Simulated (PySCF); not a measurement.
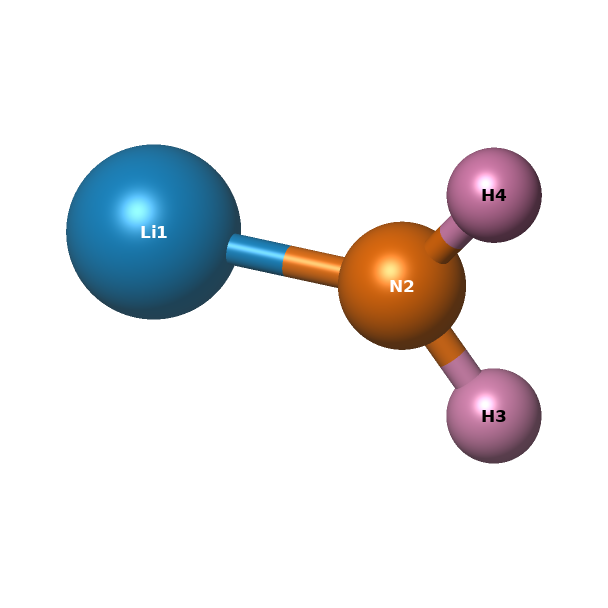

Atoms carry their numbers in the input. The geometry was computed by an optimisation with PBE0-D3(BJ)/def2-SVP. No frequency run is at hand to confirm it as a minimum.

What are the angles Li1–N2–H3, H3–N2–H4?

| angle | degrees |
| --- | --- |
| Li1–N2–H3 | 128.3 |
| H3–N2–H4 | 103.2 |

Timing: the PBE0-D3(BJ)/def2-SVP geometry optimisation behind this (4 atoms in its input) took 1.5 s of wall time on one thread (processor not recorded).
